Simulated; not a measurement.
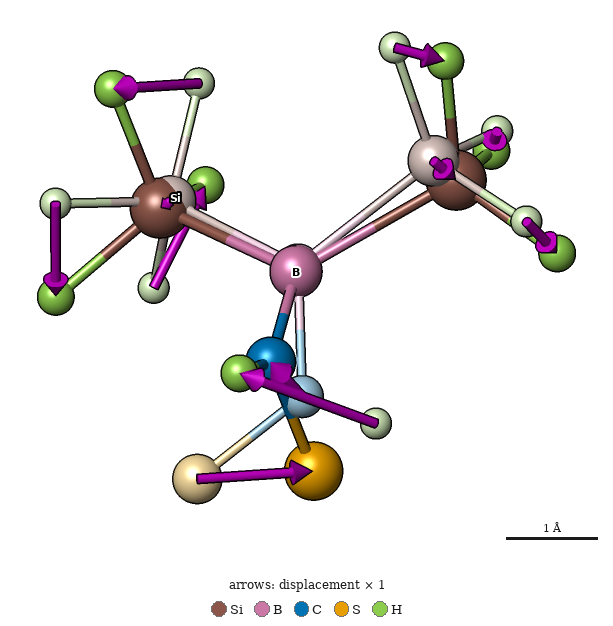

This is a relaxation of CH$_{7}$BSSi$_{2}$ (coarse preliminary run). The starting structure is drawn faded, the final one solid; purple arrows show the displacements, at their true length. The two geometries are superimposed by the best rigid fit.

Style: ball-and-stick. Shown at a tilt.

The start comes from a force field.

Level of theory: RKS PBE-D4/def2-SVP.

Input
```yaml
crystal:
  periodic: [false, false, false]
  atoms:
    - {symbol: Si, position_ang: [-1.680600, -0.608400, -0.081400]}
    - {symbol: B, position_ang: [0.044100, 0.241400, -0.149700]}
    - {symbol: Si, position_ang: [1.450600, -0.655200, 0.782700]}
    - {symbol: C, position_ang: [0.440400, 1.591300, -0.921700]}
    - {symbol: S, position_ang: [-0.642300, 2.294700, -1.656600]}
    - {symbol: H, position_ang: [-2.674200, 0.399600, 0.514700]}
    - {symbol: H, position_ang: [-2.135800, -0.875100, -1.458700]}
    - {symbol: H, position_ang: [-1.648000, -1.780900, 0.697900]}
    - {symbol: H, position_ang: [1.145600, -0.731300, 2.265700]}
    - {symbol: H, position_ang: [2.735900, 0.101900, 0.660400]}
    - {symbol: H, position_ang: [1.642700, -2.008800, 0.266600]}
    - {symbol: H, position_ang: [1.398700, 1.975600, -0.886000]}
basis:
  gaussian: {orbitals: def2-SVP}
hamiltonian: {xc: pbe, dispersion: d4}
relax: {f_tol: 0.03, max_steps: 200}
```

Run as
```bash
dft run in.yaml --threads 4 --pin off --events-out ev --progress --plain --max-ram 10444MiB
```

Q: Describe the change and its energy.

A: After 26 accepted moves (28 points after the start) the energy has fallen by 1.993 eV. Largest force component: 6.6 eV/Å at the start, 0.014 eV/Å at the end. The line search rejected the trial steps at points 19, 21 of the run, counted from 0. The forces were under the threshold at step 18 (counted from 0), but the run went on from there. H12 moves most after the best rigid fit: 1.86 Å. Largest moves by element: H 1.86 Å, S 1.33 Å, C 0.71 Å, Si 0.42 Å, B 0.13 Å. Near-neighbour distances that change, for instance: B2–S5 2.638 → 2.203 Å, C4–S5 1.486 → 1.662 Å, B2–Si3 1.911 → 2.030 Å, Si1–B2 1.924 → 2.029 Å. Among the angles between lasting bonds that change: B2–C4–S5 117.1° → 88.1°, B2–C4–H12 121.7° → 144.7°, Si1–B2–C4 127.6° → 121.0°. Among other motions, groups turn about B2–C4 by about 90°, Si1–B2 by about 80°, B2–Si3 by about 20°.

Timing: the run behind this (12 atoms in its input) took 42 s of wall time on 4 threads of Arm Neoverse V1. The host was shared, and the program was a development build.
